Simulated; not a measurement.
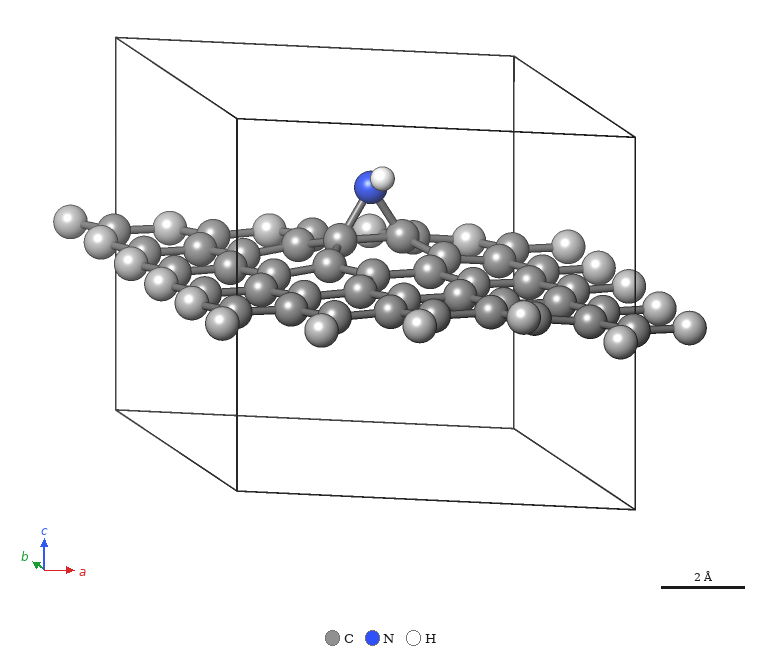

The structure as given in the input (ball-and-stick view of the cell of the calculation, with the vacuum cut short, seen slightly off an axis; neighbours outside the cell are drawn fainter).

# C32HN: molecular dynamics (part 1 of 3)

The run: molecular dynamics of C32HN (slab, 34 atoms in the cell). Method and program: DFT PBE-D3(BJ), scalar-relativistic, plane waves, PAW, no spin polarisation.

It belongs to a series of runs on one base structure; here: dynamics from the start.

### Input
```yaml
crystal:
  lattice:
    - [9.864, 0.0, 0.0]
    - [-4.932, 8.542475, 0.0]
    - [0.0, 0.0, 13.0]
  atoms:
    - { symbol: C, position: [-0.00440935, 0.00035077, 0.0722864] }
    - { symbol: C, position: [0.16144736, 0.08331112, 0.07041993] }
    - { symbol: C, position: [-0.00455458, 0.25073951, 0.06878239] }
    - { symbol: C, position: [0.16174078, 0.33308142, 0.06874688] }
    - { symbol: C, position: [-0.00437598, 0.500393, 0.0704978] }
    - { symbol: C, position: [0.16146765, 0.58328611, 0.07239092] }
    - { symbol: C, position: [-0.00466187, 0.74986902, 0.06875143] }
    - { symbol: C, position: [0.16163282, 0.83383447, 0.06876738] }
    - { symbol: C, position: [0.24506915, 0.00024326, 0.07093365] }
    - { symbol: C, position: [0.41152726, 0.08348805, 0.07467146] }
    - { symbol: C, position: [0.24507759, 0.2499445, 0.07088949] }
    - { symbol: C, position: [0.41152293, 0.33302731, 0.07451087] }
    - { symbol: C, position: [0.24461981, 0.4993525, 0.0732781] }
    - { symbol: C, position: [0.40898751, 0.57933008, 0.08541427] }
    - { symbol: C, position: [0.24465383, 0.7505576, 0.07332465] }
    - { symbol: C, position: [0.40854921, 0.83500801, 0.08585338] }
    - { symbol: C, position: [0.49375355, -0.00101401, 0.08286976] }
    - { symbol: C, position: [0.66329457, 0.08375252, 0.08289296] }
    - { symbol: C, position: [0.49489322, 0.24994078, 0.07455745] }
    - { symbol: C, position: [0.66216665, 0.33357364, 0.07458791] }
    - { symbol: C, position: [0.49385535, 0.49976635, 0.08207017] }
    - { symbol: C, position: [0.66321241, 0.58442287, 0.08206405] }
    - { symbol: C, position: [0.48664088, 0.74600084, 0.1108932] }
    - { symbol: C, position: [0.67043619, 0.83786583, 0.11081521] }
    - { symbol: C, position: [0.7485183, 0.00497391, 0.08579436] }
    - { symbol: C, position: [0.9123972, 0.08444027, 0.07323623] }
    - { symbol: C, position: [0.74553857, 0.25048852, 0.07476485] }
    - { symbol: C, position: [0.91199646, 0.33370559, 0.07101634] }
    - { symbol: C, position: [0.74554773, 0.500025, 0.07453503] }
    - { symbol: C, position: [0.91199999, 0.58340003, 0.07094251] }
    - { symbol: C, position: [0.74808871, 0.74885926, 0.0853456] }
    - { symbol: C, position: [0.91245196, 0.83326728, 0.07320947] }
    - { symbol: "N", position: [0.5786381, 0.79638053, 0.20683292] }
    - { symbol: H, position: [0.57855518, 0.70063186, 0.23789985] }
basis:
  ecutwfc: 420.0
kpoints:
  mp_grid: { grid: [1, 1, 1] }
hamiltonian:
  xc: pbe
  dispersion: d3bj
scf:
  occupations: { method: fermi_dirac, width: 0.02 }
  lower_state_search: "off"
md:
  timestep: 0.5
  n_steps: 130
  ensemble: nvt_nose_hoover
  temperature: 900.0
  initial_velocities: maxwell_boltzmann
  seed: 727362
  nose_hoover: { tau: 200.0, chain_length: 1 }
```

Run as:
```bash
dft run input.yaml --threads 1 --pin off --max-ram 3072MiB --backend cpu --events-out ev --progress --plain --runs-dir out
```

### Log
```
Warning: md: disabling space-group detection — thermal motion breaks the input geometry's symmetry, so no spatial operation reduces the k-mesh or symmetrises the density; time reversal is kept, so that k and −k are solved as one point where they differ and the mesh holds both, and exact exchange and, on two spinor components, a DFT+U term hold to it where the run has them: on two components no moment then forms, and a state that bears one, which a typed moment (crystal.atoms[].spin; refused beside efield: under a hybrid functional) reaches, can lie lower, under hf by electronvolts; crystal.symmetry.detect: false (a key that needs symmetry detection or time reversal refuses this as the deck is read) with time_reversal: false beside it drops time reversal too
Engine: dft, aarch64-unknown-linux-gnu
Pseudopotentials: kind: paw
Pseudopotential: C, paw, valence charge 4, recommended cutoff 420 eV (normal), C.paw
Pseudopotential: N, paw, valence charge 5, recommended cutoff 420 eV (normal), N.paw
Pseudopotential: H, paw, valence charge 1, recommended cutoff 420 eV (normal), H.paw
Functional definition: PBE
  parameter kappa = 0.804
  parameter beta = 0.06672455060314922
  exchange = pbe_x(kappa = kappa, mu = beta*pi^2/3)
  correlation = pbe_c(beta = beta)
Crystal: 34 atoms, lattice volume = 1095.419 Å³
Basis set: ecut = 420 eV, 21463 PW (Γ), exchange–correlation on 144×144×180 points (8 copies of the dense FFT grid, shifted against one another)
Bands: 101, of which v1, the nominal top of the filled ones, is band 67 counted from 1 (66 counted from 0)
Symmetry: 1 space group operations
k-points: 1
Non-local potential: C, projectors of the file, l = 0: 2, l = 1: 2, l = 2: 1
Non-local potential: N, projectors of the file, l = 0: 2, l = 1: 2, l = 2: 1
Non-local potential: H, projectors of the file, l = 0: 2, l = 1: 1
PAW form: soft (Blöchl's): semilocal exchange-correlation on the pseudo side does not see the compensation charge
PAW one-centre angular grid: C, 110 points (default); XC on 64 Gauss nodes
PAW one-centre angular grid: N, 110 points (default); XC on 64 Gauss nodes
PAW one-centre angular grid: H, 110 points (default); XC on 64 Gauss nodes
Initial density: superposition of atomic densities (neutral atoms: chi_scale 0, normalization atom), corrected by the library's trained network
Initial wavefunctions: pseudopotential atomic-orbital guess
Functional: x = pbe(κ = 0.804, μ = 0.2195149727645171), c = pbe(β = 0.06672455060314922)
SCF iter   1: F=—  HF=-8430.977617 eV  |F-HF|=—  |Δ(HF+E_count)|=         —  Δρ=4.60e-3  dr2=3.25e-1  ethr=1.77e-3  ⟨swp⟩=14.0  Hψ=778  notcnv=0  defer=21
preconditioner: auto → Resta (q_TF=auto, 1.922 Å⁻¹)  ε∞=1.8  [insulator: Δε(μ)=2.537 eV  Ē_g=14.297 eV  σ=0.020 eV  W_gap=1.00  n_scr=108 (ndim 8)  ℏωp=13.0 eV  f_vac=0.687  D(μ)=0.00/eV (n_scr^D=0)  ε∞_Penn≈1.8  vacuum switching on, ρ_ref=1.5e-2 e/Å³]
SCF iter   2: F=—  HF=-8430.906138 eV  |F-HF|=—  |Δ(HF+E_count)|=   7.15e-2  Δρ=2.31e-3  dr2=5.10e-2  ethr=2.43e-4  ⟨swp⟩=2.0  Hψ=188  notcnv=0  defer=30
SCF iter   3: F=—  HF=-8430.897683 eV  |F-HF|=—  |Δ(HF+E_count)|=   8.45e-3  Δρ=1.08e-3  dr2=7.78e-3  ethr=3.81e-5  ⟨swp⟩=2.0  Hψ=123  notcnv=0  defer=30
SCF iter   4: F=—  HF=-8430.898543 eV  |F-HF|=—  |Δ(HF+E_count)|=   8.60e-4  Δρ=4.79e-4  dr2=2.05e-3  ethr=5.81e-6  ⟨swp⟩=2.0  Hψ=142  notcnv=0  defer=30
SCF iter   5: F=—  HF=-8430.899332 eV  |F-HF|=—  |Δ(HF+E_count)|=   7.89e-4  Δρ=1.28e-4  dr2=9.20e-5  ethr=1.53e-6  ⟨swp⟩=2.0  Hψ=138  notcnv=0  defer=30
SCF iter   6: F=—  HF=-8430.899589 eV  |F-HF|=—  |Δ(HF+E_count)|=   2.57e-4  Δρ=3.71e-5  dr2=1.81e-5  ethr=6.86e-8  ⟨swp⟩=2.0  Hψ=138  notcnv=0  defer=30
SCF iter   7: F=—  HF=-8430.899536 eV  |F-HF|=—  |Δ(HF+E_count)|=   5.37e-5  Δρ=7.57e-6  dr2=5.29e-7  ethr=1.35e-8  ⟨swp⟩=2.0  Hψ=168  notcnv=0  defer=30
SCF iter   8: F=—  HF=-8430.899536 eV  |F-HF|=—  |Δ(HF+E_count)|=   2.73e-7  Δρ=3.03e-6  dr2=9.03e-8  ethr=3.95e-10  ⟨swp⟩=2.0  Hψ=121  notcnv=0  defer=30
SCF iter   9: F=-8430.899536 eV  HF=-8430.899536 eV  |F-HF|=6.42e-9  |Δ(HF+E_count)|=   1.03e-7  Δρ=9.09e-7  dr2=1.08e-8  ethr=2.54e-11  ⟨swp⟩=4.0  Hψ=306  notcnv=0
SCF 1 converged in 9 iterations: F = -8430.899536 eV  dr2 = 1.08e-8
  greatest PAW one-centre occupation: 0.810 electrons in one spin orbital (limit 2), on the N atom at site 32 (counted from 0), in its partial waves of l = 0
md step     0: t =     0.00 fs  T =   900.0 K  F+E_penalty+E_count = -8430.89953599 eV  E_kin = 3.839022 eV  conserved = -8427.06051402 eV  (9 SCF iters)
Initial density: handed on by an earlier stage of this run
Initial wavefunctions: those handed on with the density
iter 1 solved again at ethr=1.54e-5 eV; its pass at ethr=3.10e-3 eV (dr2=2.07e-2 eV) is discarded
SCF iter   1: F=—  HF=-8430.863759 eV  |F-HF|=—  |Δ(HF+E_count)|=         —  Δρ=1.65e-3  dr2=2.23e-2  ethr=1.54e-5  ⟨swp⟩=10.0  Hψ=534  notcnv=0  defer=1
preconditioner: auto → Resta (q_TF=auto, 1.922 Å⁻¹)  ε∞=1.8  [insulator: Δε(μ)=2.526 eV  Ē_g=14.241 eV  σ=0.020 eV  W_gap=1.00  n_scr=108 (ndim 8)  ℏωp=13.0 eV  f_vac=0.692  D(μ)=0.00/eV (n_scr^D=0)  ε∞_Penn≈1.8  vacuum switching on, ρ_ref=1.5e-2 e/Å³]
SCF iter   2: F=—  HF=-8430.858107 eV  |F-HF|=—  |Δ(HF+E_count)|=   5.65e-3  Δρ=6.80e-4  dr2=3.04e-3  ethr=1.54e-5  ⟨swp⟩=2.0  Hψ=202  notcnv=0
SCF iter   3: F=—  HF=-8430.857564 eV  |F-HF|=—  |Δ(HF+E_count)|=   5.43e-4  Δρ=3.10e-4  dr2=5.38e-4  ethr=2.27e-6  ⟨swp⟩=2.0  Hψ=195  notcnv=0
SCF iter   4: F=—  HF=-8430.857528 eV  |F-HF|=—  |Δ(HF+E_count)|=   3.65e-5  Δρ=7.73e-5  dr2=5.82e-5  ethr=4.01e-7  ⟨swp⟩=2.0  Hψ=168  notcnv=0
SCF iter   5: F=—  HF=-8430.857401 eV  |F-HF|=—  |Δ(HF+E_count)|=   1.27e-4  Δρ=2.74e-5  dr2=5.84e-6  ethr=4.34e-8  ⟨swp⟩=2.0  Hψ=148  notcnv=0
SCF iter   6: F=—  HF=-8430.857326 eV  |F-HF|=—  |Δ(HF+E_count)|=   7.48e-5  Δρ=9.70e-6  dr2=1.42e-6  ethr=4.36e-9  ⟨swp⟩=2.0  Hψ=168  notcnv=0
SCF iter   7: F=—  HF=-8430.857326 eV  |F-HF|=—  |Δ(HF+E_count)|=   1.49e-7  Δρ=2.46e-6  dr2=4.60e-8  ethr=1.06e-9  ⟨swp⟩=2.0  Hψ=142  notcnv=0
SCF iter   8: F=-8430.857326 eV  HF=-8430.857326 eV  |F-HF|=6.72e-9  |Δ(HF+E_count)|=   2.41e-8  Δρ=9.44e-7  dr2=1.34e-8  ethr=2.54e-11  ⟨swp⟩=4.0  Hψ=306  notcnv=0
SCF 2 converged in 8 iterations: F = -8430.857326 eV  dr2 = 1.34e-8
  greatest PAW one-centre occupation: 0.811 electrons in one spin orbital (limit 2), on the N atom at site 32 (counted from 0), in its partial waves of l = 0
md step     1: t =     0.50 fs  T =   890.2 K  F+E_penalty+E_count = -8430.85732634 eV  E_kin = 3.797067 eV  conserved = -8427.06025914 eV  (8 SCF iters, 3 dispersion substeps)
[... from here on the SCF iterations and repeated set-up lines of each step are left out, up to the last step ...]
md step     2: t =     1.00 fs  T =   862.0 K  F+E_penalty+E_count = -8430.73590621 eV  E_kin = 3.676760 eV  conserved = -8427.05914735 eV  (8 SCF iters, 3 dispersion substeps)
md step     3: t =     1.50 fs  T =   819.5 K  F+E_penalty+E_count = -8430.55310818 eV  E_kin = 3.495634 eV  conserved = -8427.05747739 eV  (8 SCF iters, 3 dispersion substeps)
md step     4: t =     2.00 fs  T =   768.7 K  F+E_penalty+E_count = -8430.33484816 eV  E_kin = 3.278887 eV  conserved = -8427.05597066 eV  (7 SCF iters, 3 dispersion substeps)
md step     5: t =     2.50 fs  T =   714.8 K  F+E_penalty+E_count = -8430.10435617 eV  E_kin = 3.049124 eV  conserved = -8427.05525377 eV  (4 SCF iters, 3 dispersion substeps)
md step     6: t =     3.00 fs  T =   660.6 K  F+E_penalty+E_count = -8429.87308732 eV  E_kin = 2.817846 eV  conserved = -8427.05528101 eV  (4 SCF iters, 3 dispersion substeps)
md step     7: t =     3.50 fs  T =   606.2 K  F+E_penalty+E_count = -8429.64125217 eV  E_kin = 2.585877 eV  conserved = -8427.05544108 eV  (4 SCF iters, 3 dispersion substeps)
md step     8: t =     4.00 fs  T =   551.3 K  F+E_penalty+E_count = -8429.40653617 eV  E_kin = 2.351438 eV  conserved = -8427.05519684 eV  (3 SCF iters, 3 dispersion substeps)
md step     9: t =     4.50 fs  T =   496.5 K  F+E_penalty+E_count = -8429.17221250 eV  E_kin = 2.117894 eV  conserved = -8427.05445857 eV  (4 SCF iters, 3 dispersion substeps)
md step    10: t =     5.00 fs  T =   444.4 K  F+E_penalty+E_count = -8428.94893531 eV  E_kin = 1.895651 eV  conserved = -8427.05347299 eV  (7 SCF iters, 3 dispersion substeps)
md step    11: t =     5.50 fs  T =   398.3 K  F+E_penalty+E_count = -8428.75141175 eV  E_kin = 1.699108 eV  conserved = -8427.05254643 eV  (4 SCF iters, 3 dispersion substeps)
md step    12: t =     6.00 fs  T =   361.6 K  F+E_penalty+E_count = -8428.59381501 eV  E_kin = 1.542233 eV  conserved = -8427.05188560 eV  (3 SCF iters, 3 dispersion substeps)
md step    13: t =     6.50 fs  T =   336.5 K  F+E_penalty+E_count = -8428.48641511 eV  E_kin = 1.435199 eV  conserved = -8427.05158610 eV  (3 SCF iters, 3 dispersion substeps)
md step    14: t =     7.00 fs  T =   324.2 K  F+E_penalty+E_count = -8428.43392863 eV  E_kin = 1.382708 eV  conserved = -8427.05166508 eV  (3 SCF iters, 3 dispersion substeps)
md step    15: t =     7.50 fs  T =   324.4 K  F+E_penalty+E_count = -8428.43511976 eV  E_kin = 1.383549 eV  conserved = -8427.05209884 eV  (3 SCF iters, 3 dispersion substeps)
md step    16: t =     8.00 fs  T =   335.4 K  F+E_penalty+E_count = -8428.48307882 eV  E_kin = 1.430856 eV  conserved = -8427.05284763 eV  (3 SCF iters, 3 dispersion substeps)
md step    17: t =     8.50 fs  T =   354.6 K  F+E_penalty+E_count = -8428.56585838 eV  E_kin = 1.512740 eV  conserved = -8427.05385535 eV  (3 SCF iters, 3 dispersion substeps)
md step    18: t =     9.00 fs  T =   378.2 K  F+E_penalty+E_count = -8428.66750032 eV  E_kin = 1.613348 eV  conserved = -8427.05502079 eV  (3 SCF iters, 3 dispersion substeps)
md step    19: t =     9.50 fs  T =   402.0 K  F+E_penalty+E_count = -8428.76982619 eV  E_kin = 1.714691 eV  conserved = -8427.05615626 eV  (2 SCF iters, 3 dispersion substeps)
md step    20: t =    10.00 fs  T =   421.9 K  F+E_penalty+E_count = -8428.85552907 eV  E_kin = 1.799748 eV  conserved = -8427.05697450 eV  (7 SCF iters, 3 dispersion substeps)
md step    21: t =    10.50 fs  T =   435.3 K  F+E_penalty+E_count = -8428.91267312 eV  E_kin = 1.856896 eV  conserved = -8427.05716249 eV  (4 SCF iters, 3 dispersion substeps)
md step    22: t =    11.00 fs  T =   441.7 K  F+E_penalty+E_count = -8428.93920260 eV  E_kin = 1.884179 eV  conserved = -8427.05661682 eV  (4 SCF iters, 3 dispersion substeps)
md step    23: t =    11.50 fs  T =   443.1 K  F+E_penalty+E_count = -8428.94397976 eV  E_kin = 1.890096 eV  conserved = -8427.05569939 eV  (4 SCF iters, 3 dispersion substeps)
md step    24: t =    12.00 fs  T =   442.6 K  F+E_penalty+E_count = -8428.94100608 eV  E_kin = 1.887926 eV  conserved = -8427.05512983 eV  (3 SCF iters, 3 dispersion substeps)
md step    25: t =    12.50 fs  T =   442.1 K  F+E_penalty+E_count = -8428.93882269 eV  E_kin = 1.885735 eV  conserved = -8427.05538317 eV  (3 SCF iters, 3 dispersion substeps)
md step    26: t =    13.00 fs  T =   440.8 K  F+E_penalty+E_count = -8428.93373204 eV  E_kin = 1.880086 eV  conserved = -8427.05619853 eV  (3 SCF iters, 3 dispersion substeps)
md step    27: t =    13.50 fs  T =   435.9 K  F+E_penalty+E_count = -8428.91348830 eV  E_kin = 1.859442 eV  conserved = -8427.05686675 eV  (3 SCF iters, 3 dispersion substeps)
md step    28: t =    14.00 fs  T =   425.2 K  F+E_penalty+E_count = -8428.86760033 eV  E_kin = 1.813802 eV  conserved = -8427.05689369 eV  (3 SCF iters, 3 dispersion substeps)
md step    29: t =    14.50 fs  T =   408.4 K  F+E_penalty+E_count = -8428.79495206 eV  E_kin = 1.742056 eV  conserved = -8427.05626854 eV  (3 SCF iters, 3 dispersion substeps)
md step    30: t =    15.00 fs  T =   387.5 K  F+E_penalty+E_count = -8428.70443851 eV  E_kin = 1.652809 eV  conserved = -8427.05527933 eV  (7 SCF iters, 3 dispersion substeps)
md step    31: t =    15.50 fs  T =   365.9 K  F+E_penalty+E_count = -8428.61094444 eV  E_kin = 1.560627 eV  conserved = -8427.05423991 eV  (4 SCF iters, 3 dispersion substeps)
md step    32: t =    16.00 fs  T =   347.3 K  F+E_penalty+E_count = -8428.53057043 eV  E_kin = 1.481402 eV  conserved = -8427.05336129 eV  (4 SCF iters, 3 dispersion substeps)
md step    33: t =    16.50 fs  T =   335.0 K  F+E_penalty+E_count = -8428.47717988 eV  E_kin = 1.428889 eV  conserved = -8427.05275258 eV  (3 SCF iters, 3 dispersion substeps)
md step    34: t =    17.00 fs  T =   331.2 K  F+E_penalty+E_count = -8428.46049955 eV  E_kin = 1.412777 eV  conserved = -8427.05245909 eV  (3 SCF iters, 3 dispersion substeps)
md step    35: t =    17.50 fs  T =   337.1 K  F+E_penalty+E_count = -8428.48525488 eV  E_kin = 1.437780 eV  conserved = -8427.05249734 eV  (3 SCF iters, 3 dispersion substeps)
md step    36: t =    18.00 fs  T =   352.4 K  F+E_penalty+E_count = -8428.55085292 eV  E_kin = 1.503314 eV  conserved = -8427.05286888 eV  (3 SCF iters, 3 dispersion substeps)
md step    37: t =    18.50 fs  T =   375.9 K  F+E_penalty+E_count = -8428.65139318 eV  E_kin = 1.603508 eV  conserved = -8427.05355107 eV  (3 SCF iters, 3 dispersion substeps)
md step    38: t =    19.00 fs  T =   405.0 K  F+E_penalty+E_count = -8428.77613340 eV  E_kin = 1.727700 eV  conserved = -8427.05447136 eV  (3 SCF iters, 3 dispersion substeps)
md step    39: t =    19.50 fs  T =   436.5 K  F+E_penalty+E_count = -8428.91082891 eV  E_kin = 1.861817 eV  conserved = -8427.05546400 eV  (3 SCF iters, 3 dispersion substeps)
md step    40: t =    20.00 fs  T =   466.8 K  F+E_penalty+E_count = -8429.04051132 eV  E_kin = 1.991169 eV  conserved = -8427.05625084 eV  (7 SCF iters, 3 dispersion substeps)
md step    41: t =    20.50 fs  T =   493.4 K  F+E_penalty+E_count = -8429.15383121 eV  E_kin = 2.104722 eV  conserved = -8427.05651531 eV  (4 SCF iters, 3 dispersion substeps)
md step    42: t =    21.00 fs  T =   515.6 K  F+E_penalty+E_count = -8429.24761593 eV  E_kin = 2.199422 eV  conserved = -8427.05613483 eV  (4 SCF iters, 3 dispersion substeps)
md step    43: t =    21.50 fs  T =   534.8 K  F+E_penalty+E_count = -8429.32821384 eV  E_kin = 2.281285 eV  conserved = -8427.05543901 eV  (4 SCF iters, 3 dispersion substeps)
md step    44: t =    22.00 fs  T =   553.3 K  F+E_penalty+E_count = -8429.40618226 eV  E_kin = 2.360169 eV  conserved = -8427.05512424 eV  (3 SCF iters, 3 dispersion substeps)
md step    45: t =    22.50 fs  T =   572.0 K  F+E_penalty+E_count = -8429.48598990 eV  E_kin = 2.440065 eV  conserved = -8427.05566932 eV  (3 SCF iters, 3 dispersion substeps)
md step    46: t =    23.00 fs  T =   589.1 K  F+E_penalty+E_count = -8429.55915539 eV  E_kin = 2.512736 eV  conserved = -8427.05682794 eV  (3 SCF iters, 3 dispersion substeps)
md step    47: t =    23.50 fs  T =   600.4 K  F+E_penalty+E_count = -8429.60778254 eV  E_kin = 2.561010 eV  conserved = -8427.05787272 eV  (3 SCF iters, 3 dispersion substeps)
md step    48: t =    24.00 fs  T =   602.2 K  F+E_penalty+E_count = -8429.61517267 eV  E_kin = 2.568725 eV  conserved = -8427.05825828 eV  (3 SCF iters, 3 dispersion substeps)
md step    49: t =    24.50 fs  T =   592.8 K  F+E_penalty+E_count = -8429.57424006 eV  E_kin = 2.528843 eV  conserved = -8427.05792409 eV  (3 SCF iters, 3 dispersion substeps)
md step    50: t =    25.00 fs  T =   573.2 K  F+E_penalty+E_count = -8429.48899704 eV  E_kin = 2.445109 eV  conserved = -8427.05712431 eV  (7 SCF iters, 3 dispersion substeps)
md step    51: t =    25.50 fs  T =   546.0 K  F+E_penalty+E_count = -8429.37109726 eV  E_kin = 2.328869 eV  conserved = -8427.05615677 eV  (4 SCF iters, 3 dispersion substeps)
md step    52: t =    26.00 fs  T =   514.5 K  F+E_penalty+E_count = -8429.23531101 eV  E_kin = 2.194675 eV  conserved = -8427.05523142 eV  (4 SCF iters, 3 dispersion substeps)
md step    53: t =    26.50 fs  T =   482.2 K  F+E_penalty+E_count = -8429.09611839 eV  E_kin = 2.056889 eV  conserved = -8427.05446176 eV  (4 SCF iters, 3 dispersion substeps)
md step    54: t =    27.00 fs  T =   451.9 K  F+E_penalty+E_count = -8428.96574054 eV  E_kin = 1.927682 eV  conserved = -8427.05390100 eV  (3 SCF iters, 3 dispersion substeps)
md step    55: t =    27.50 fs  T =   425.7 K  F+E_penalty+E_count = -8428.85313750 eV  E_kin = 1.815985 eV  conserved = -8427.05357876 eV  (2 SCF iters, 3 dispersion substeps)
md step    56: t =    28.00 fs  T =   404.9 K  F+E_penalty+E_count = -8428.76347450 eV  E_kin = 1.726952 eV  conserved = -8427.05351369 eV  (3 SCF iters, 3 dispersion substeps)
md step    57: t =    28.50 fs  T =   389.6 K  F+E_penalty+E_count = -8428.69782433 eV  E_kin = 1.661657 eV  conserved = -8427.05370997 eV  (3 SCF iters, 3 dispersion substeps)
md step    58: t =    29.00 fs  T =   379.1 K  F+E_penalty+E_count = -8428.65319638 eV  E_kin = 1.617155 eV  conserved = -8427.05412959 eV  (2 SCF iters, 3 dispersion substeps)
md step    59: t =    29.50 fs  T =   372.1 K  F+E_penalty+E_count = -8428.62329341 eV  E_kin = 1.587274 eV  conserved = -8427.05465147 eV  (3 SCF iters, 3 dispersion substeps)
md step    60: t =    30.00 fs  T =   366.8 K  F+E_penalty+E_count = -8428.60057667 eV  E_kin = 1.564712 eV  conserved = -8427.05504456 eV  (7 SCF iters, 3 dispersion substeps)
md step    61: t =    30.50 fs  T =   362.1 K  F+E_penalty+E_count = -8428.57992480 eV  E_kin = 1.544639 eV  conserved = -8427.05501666 eV  (4 SCF iters, 3 dispersion substeps)
md step    62: t =    31.00 fs  T =   358.4 K  F+E_penalty+E_count = -8428.56285553 eV  E_kin = 1.528719 eV  conserved = -8427.05442420 eV  (4 SCF iters, 3 dispersion substeps)
automatic band count: iteration 1 solves 78 bands in place of 101: the levels show a gap, and the empty bands left out lie too high to hold charge; the band table lists the bands solved (type scf.n_extra_bands for more)
preconditioner: auto → Resta (q_TF=auto, 1.922 Å⁻¹)  ε∞=2.2  [insulator: Δε(μ)=3.024 eV  Ē_g=11.783 eV  σ=0.020 eV  W_gap=1.00  n_scr=108 (ndim 8)  ℏωp=13.0 eV  f_vac=0.690  D(μ)=0.00/eV (n_scr^D=0)  ε∞_Penn≈2.2  vacuum switching on, ρ_ref=1.0e-2 e/Å³]
  greatest PAW one-centre occupation: 0.814 electrons in one spin orbital (limit 2), on the N atom at site 32 (counted from 0), in its partial waves of l = 0
md step    63: t =    31.50 fs  T =   357.9 K  F+E_penalty+E_count = -8428.55918287 eV  E_kin = 1.526492 eV  conserved = -8427.05354324 eV  (4 SCF iters, 3 dispersion substeps)
```

A run of the PBE-D3(BJ) dynamics calculation behind this (34 atoms in its input) took 5.6 min (wall time) on one thread of Arm Neoverse V2. The host was shared, and the program was a development build.
